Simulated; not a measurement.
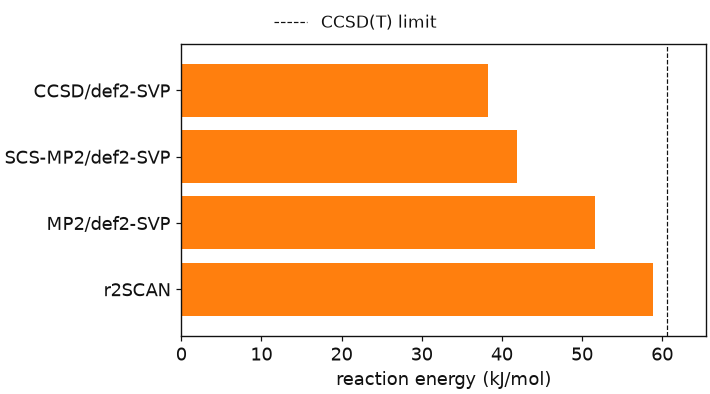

Electronic reaction energy of C₃H₇ClSi (CC(C)[Si]Cl) [singlet] + BNH₃OF (NB(O)F) → C₃H₉BFNO (CC(C)OB(N)F) + SiHCl ([SiH]Cl) [singlet] (SMILES in brackets) at several levels (functionals in def2-TZVPP unless a basis is named), isolated molecules at PBE0-D4 triple-zeta geometries, minima by their frequencies, no zero-point or thermal terms. The line is frozen-core CCSD(T) at the basis limit (MP2 extrapolated from triple and quadruple zeta, plus CCSD(T) less MP2 in a smaller set). The distance of CCSD/def2-SVP, SCS-MP2/def2-SVP and MP2/def2-SVP to the limit includes basis error. The limit lies 4.5 kJ/mol from CCSD(T)/def2-TZVPP, so the line itself is uncertain by a part of that.

What range do the values span, the line included?

From 38.3 kJ/mol (CCSD/def2-SVP) to 60.6 kJ/mol (CCSD(T) limit).

Give the values.

```csv
level,kJ/mol,less CCSD(T) limit
CCSD/def2-SVP,38.3,−22.4
SCS-MP2/def2-SVP,41.9,−18.8
MP2/def2-SVP,51.6,−9.0
r2SCAN,58.8,−1.8
CCSD(T) limit,60.6,0.0
```

Note: one conformer of each flexible molecule.
